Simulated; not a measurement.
# Calculations on C$_{2}$H$_{8}$Si and related structures

## 1. Relaxation

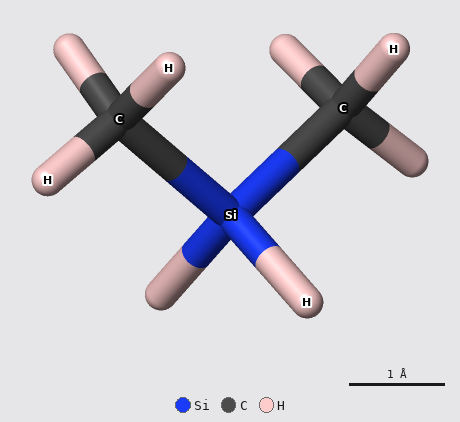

This is the input geometry for a relaxation of C2H8Si. The picture is a stick view, seen from a free direction.



All numbers below come from RKS PBE0-D4/def2-TZVP.

Input file:
```yaml
crystal:
  periodic: [false, false, false]
  atoms:
    - {symbol: Si, position_ang: [-1.439388, 0.039596, -0.737749]}
    - {symbol: C, position_ang: [0.089393, -1.061327, -0.766986]}
    - {symbol: H, position_ang: [-2.646143, -0.826475, -0.621847]}
    - {symbol: H, position_ang: [-1.517221, 0.760479, -2.038098]}
    - {symbol: C, position_ang: [-1.345656, 1.240545, 0.685891]}
    - {symbol: H, position_ang: [0.956753, -0.413366, -0.930651]}
    - {symbol: H, position_ang: [0.154931, -1.586978, 0.193052]}
    - {symbol: H, position_ang: [0.046849, -1.801898, -1.567051]}
    - {symbol: H, position_ang: [-2.181005, 1.943798, 0.661170]}
    - {symbol: H, position_ang: [-0.412243, 1.807419, 0.649674]}
    - {symbol: H, position_ang: [-1.378764, 0.711874, 1.641875]}
basis:
  gaussian: {orbitals: def2-TZVP}
hamiltonian: {xc: pbe0, dispersion: d4}
relax: {f_tol: 0.005, max_steps: 200}
```

Run as
```bash
dft run in.yaml --threads 8 --pin off --events-out ev --progress --plain --max-ram 19148MiB
```

Q: What does the optimiser find from here?

A: H10 moves most after the best rigid fit: 0.11 Å. By element the largest moves are H 0.11 Å, Si 0.02 Å, C 0.02 Å. Among the contacts that change: Si1–C2 1.884 → 1.872 Å, Si1–C5 1.865 → 1.872 Å. Bond angles that change, for instance: H6–C2–H7 111.5° → 108.0°, Si1–C2–H6 107.4° → 110.9°, Si1–C2–H7 108.4° → 110.9°. After 5 geometry steps the energy has fallen by 0.022 eV. Largest force component: 0.4 eV/Å at the start, 0.0037 eV/Å at the end.

Final geometry:

```xyz
11

Si   -1.4223    0.0371   -0.7386
C     0.0848   -1.0726   -0.7625
H    -2.6528   -0.7972   -0.6201
H    -1.5127    0.7815   -2.0277
C    -1.3535    1.2539    0.6820
H     0.9996   -0.4849   -0.8725
H     0.1615   -1.6455    0.1652
H     0.0377   -1.7809   -1.5927
H    -2.2347    1.8995    0.6891
H    -0.4691    1.8917    0.6061
H    -1.3111    0.7312    1.6409
```

After the run, drawn alike:

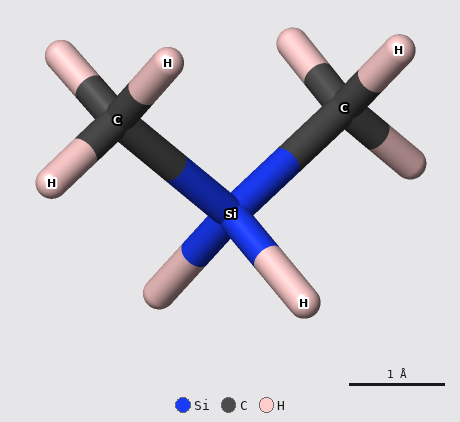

## 2. Relaxation

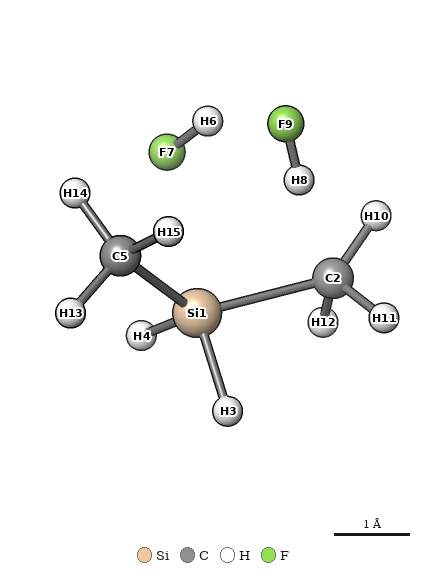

C$_{2}$H$_{10}$F$_{2}$Si (started from a transition state, displaced along its imaginary mode), before the relaxation. Style: ball-and-stick. Shown at a tilt.

Method: RKS PBE0-D4/def2-TZVP.

Input
```yaml
crystal:
  periodic: [false, false, false]
  atoms:
    - {symbol: Si, position_ang: [-0.734906, 0.207829, -0.532348]}
    - {symbol: C, position_ang: [0.350891, -1.371732, -0.770693]}
    - {symbol: H, position_ang: [-1.990695, -0.566548, -0.698840]}
    - {symbol: H, position_ang: [-0.643615, 1.073387, -1.737049]}
    - {symbol: C, position_ang: [-0.971749, 1.133423, 1.090798]}
    - {symbol: H, position_ang: [1.691303, 0.708403, 0.307416]}
    - {symbol: F, position_ang: [1.475695, 1.251898, -0.435235]}
    - {symbol: H, position_ang: [1.027394, -0.767657, 0.515098]}
    - {symbol: F, position_ang: [1.516171, -0.471217, 1.094849]}
    - {symbol: H, position_ang: [1.418730, -1.669105, -0.783219]}
    - {symbol: H, position_ang: [-0.209005, -2.255736, -0.476015]}
    - {symbol: H, position_ang: [0.217331, -1.215965, -1.851401]}
    - {symbol: H, position_ang: [-1.989426, 1.539585, 1.109935]}
    - {symbol: H, position_ang: [-0.278504, 1.957371, 1.236896]}
    - {symbol: H, position_ang: [-0.879715, 0.446064, 1.929809]}
basis:
  gaussian: {orbitals: def2-TZVP}
hamiltonian: {xc: pbe0, dispersion: d4}
relax: {f_tol: 0.005, max_steps: 200}
```

Run as
```bash
dft run in.yaml --threads 8 --pin off --events-out ev --progress --plain --max-ram 19148MiB
```

Q: What does the optimiser find from here?

A: The largest move after the best rigid fit is that of F7, 1.59 Å. By element the largest moves are F 1.59 Å, H 1.39 Å, Si 0.75 Å, C 0.50 Å. Some distances before and after: Si1–F7 2.447 → 4.266 Å, C2–H8 1.573 → 2.193 Å, H8–F9 0.814 → 0.934 Å, Si1–C2 1.932 → 1.884 Å. Among the angles between lasting bonds that change: Si1–C2–H10 139.7° → 107.4°, Si1–C2–H12 86.4° → 112.1°, C2–Si1–H3 92.0° → 108.6°. Among other motions, groups turn about Si1–C5 by about 25°. Over 34 accepted moves (36 points after the start) the energy falls by 45.9 kcal/mol. The largest force component goes from 10 to 0.0034 eV/Å. The line search rejected the trial steps at points 10, 23 of the run, counted from 0. Cost: 2.4 min on 8 threads of Intel Xeon @ 2.50GHz (shared host).

Final geometry:

```xyz
15

Si   -1.4448    0.0843   -0.7233
C     0.0780   -1.0209   -0.8212
H    -2.6551   -0.7808   -0.6425
H    -1.5288    0.8715   -1.9843
C    -1.3339    1.2100    0.7594
H     2.6295    0.4323    0.9685
F     2.2939    1.3004    0.9323
H     2.0008   -1.4407    0.1457
F     2.7652   -1.2962    0.6621
H     0.9474   -0.3695   -0.9582
H     0.1482   -1.5955    0.1100
H     0.0255   -1.7191   -1.6579
H    -2.1658    1.9176    0.7774
H    -0.3979    1.7736    0.7449
H    -1.3624    0.6331    1.6871
```

After the run, drawn alike:

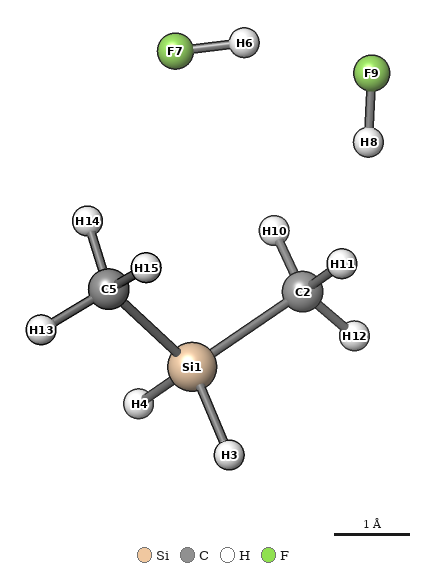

## 3. Reaction

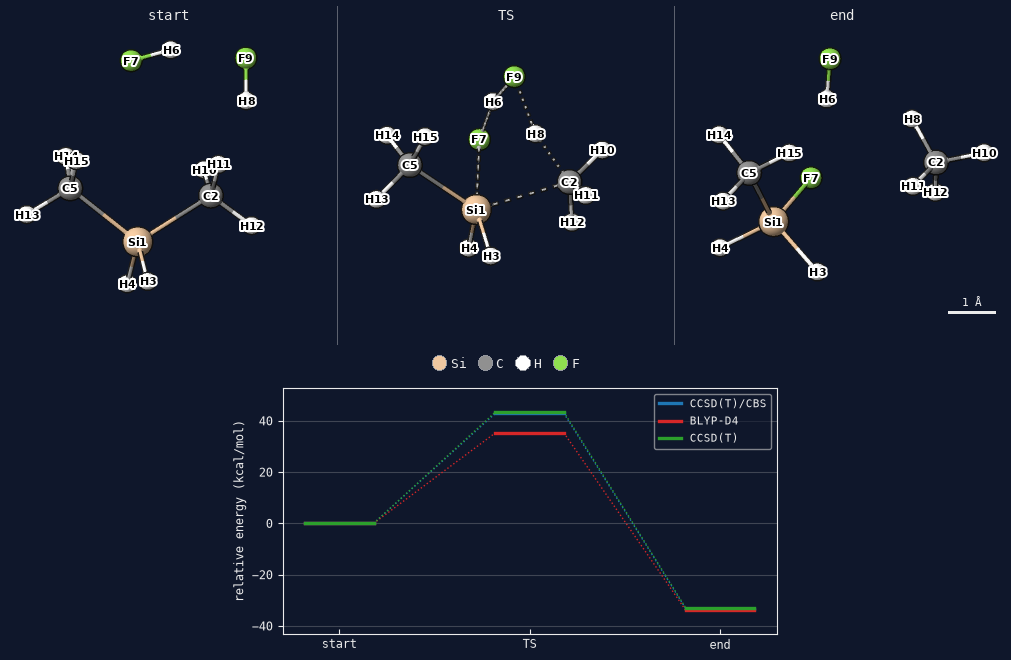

A reaction step of C2H10F2Si, with its energy diagram. A ball-and-stick model, seen from a free direction. Dashed sticks mark bonds that form or break.

Stationary points at PBE0-D4/def2-TZVP, single-point energies with CCSD(T)/CBS, BLYP-D4, CCSD(T) (def2-TZVPP where no basis is named). The energies are electronic, without zero-point or thermal terms, and both ends are the minima reached downhill from the saddle, with any fragments still in contact. CCSD(T)/CBS stands for a frozen-core estimate: MP2 correlation extrapolated from def2-TZVPP and def2-QZVPP, CCSD(T) minus MP2 from the smaller set.

> Describe the step and its energetics.

Counted by bonded pieces, the start holds C₂H₈Si + HF + HF and the end holds CH₄ + CH₅FSi + HF. From the start over the saddle to the end, bonds form: Si1–F7 (4.27 → 2.18 → 1.63 Å), C2–H8 (2.19 → 1.27 → 1.09 Å), H6–F9 (1.76 → 1.20 → 0.93 Å). Bonds break: Si1–C2 (1.88 → 2.09 → 3.94 Å), H6–F7 (0.93 → 1.08 → 1.75 Å), H8–F9 (0.93 → 1.32 → 2.67 Å). The saddle has one imaginary mode, 1007i cm⁻¹. With CCSD(T)/CBS the barrier is 42.9 kcal/mol from the start and 76.1 kcal/mol from the end, and the end lies 33.2 kcal/mol below the start.

| level | barrier from the start (kcal/mol) | barrier from the end (kcal/mol) | the end less the start (kcal/mol) |
| --- | --- | --- | --- |
| CCSD(T)/CBS | 42.9 | 76.1 | −33.2 |
| BLYP-D4 | 35.3 | 69.2 | −33.9 |
| CCSD(T) | 43.4 | 76.4 | −33.0 |

Against CCSD(T)/CBS, CCSD(T) comes closest on the barrier from the start (+0.5 kcal/mol) and BLYP-D4 misses most (−7.6 kcal/mol).

## 4. Path

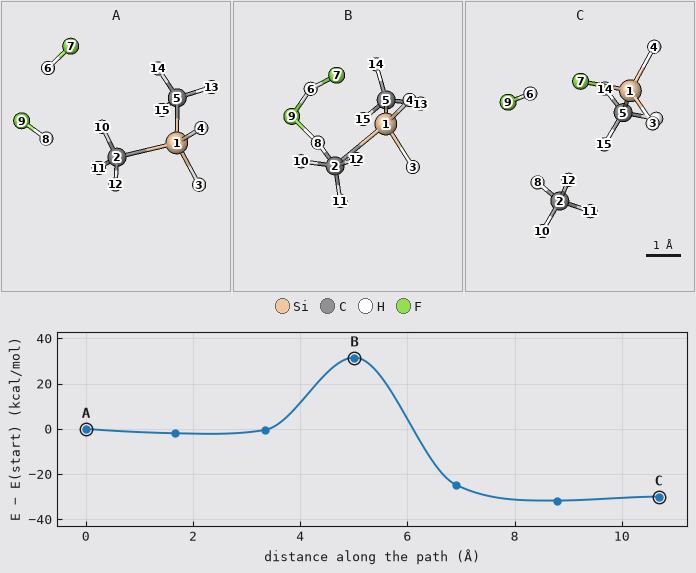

NEB run on C₂H₁₀F₂Si. Images are numbered from 0 (start) to 6 (end). Frames A to C are images 0, 3, 6. A ball-and-stick model, seen from a free direction.

Level of theory: RKS PBE0-D4/def2-SVP. Set-up: 5 movable images; climbing image.

Q: What happens along the path, and what is the barrier?

A: Breaking: H6–F7 (0.93 → 1.10 at the top → 1.75 Å), H8–F9 (0.93 → 1.28 at the top → 2.67 Å), Si1–C2 (1.88 → 2.10 at the top → 3.94 Å). Forming: C2–H8 (2.19 → 1.29 at the top → 1.09 Å), H6–F9 (1.76 → 1.18 at the top → 0.93 Å), Si1–F7 (4.27 → 2.10 at the top → 1.63 Å). Forward barrier 31.5 kcal/mol, backward barrier 61.5 kcal/mol, with image 3 at the top; the reaction energy is −29.9 kcal/mol. Image 5 lies below both ends, at −31.7 kcal/mol, so an end isn't at the bottom of its valley. The band converged in 23 iterations. The largest component of the band force went from 4.5 to 0.034 eV/Å. The climbing image converged on the top of the path. The largest force component is 0.29 eV/Å at the start and 0.84 eV/Å at the end; unless such forces sit on atoms held in place, that end is no minimum, and the barrier measured from it can be far off.

Cost: 5.7 min on 8 threads of Intel Xeon @ 2.50GHz (shared host).
